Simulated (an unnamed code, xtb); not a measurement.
**Isomers of C4H5N**

3 of its isomers, all singlets with charge 0: A = pyrrole `c1cc[nH]c1`; B = 3-butenenitrile `C=CCC#N`; C = cyclopropanecarbonitrile `N#CC1CC1`.

Shapes, held fixed at every level: PBE0-D4/def2-TZVP. Flexible molecules stand in one conformer, not always the lowest. Programs: unnamed code, xtb 6.7.1.

Electronic energies in kJ/mol, without zero-point or thermal terms.

| level | kind | B − A | C − A |
| --- | --- | --- | --- |
| GFN0-xTB | semi-empirical | +39.7 | +56.6 |
| PBE-D4/def2-TZVPP | GGA | +95.9 | +103.4 |
| PBE0-D4/def2-TZVPP | global hybrid | +101.3 | +103.8 |
| wB97M-V/def2-TZVPP | range-separated hybrid | +73.0 | +86.5 |
| wB97X-V/def2-TZVPP | range-separated hybrid | +76.7 | +82.0 |
| B2PLYP/def2-TZVPP | double hybrid | +62.9 | +82.8 |
| MP2/def2-TZVPP | perturbation theory | +74.9 | +83.2 |
| CCSD(T)/def2-TZVPP | coupled cluster or CI | +53.4 | +73.2 |
| CCSD(T)/CBS estimate | coupled cluster or CI | +63.1 | +84.5 |

The highest level, CCSD(T)/CBS estimate, puts A lowest of these. All levels agree on that. The B − A difference spans +39.7 to +101.3 kJ/mol over the levels. The CBS estimate extrapolates MP2 from def2-TZVPP and def2-QZVPP and adds CCSD(T) − MP2 in the triple-zeta set, cores frozen.

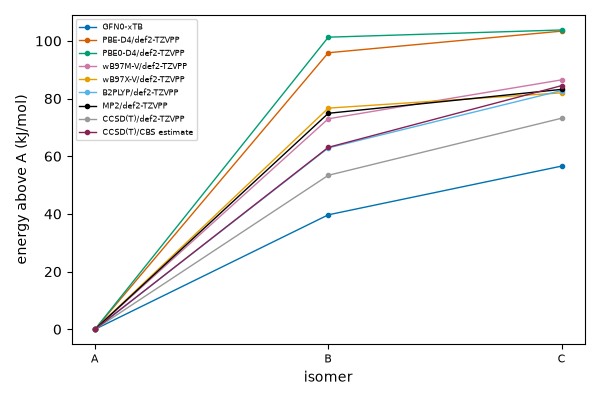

Relative energies of the isomers.
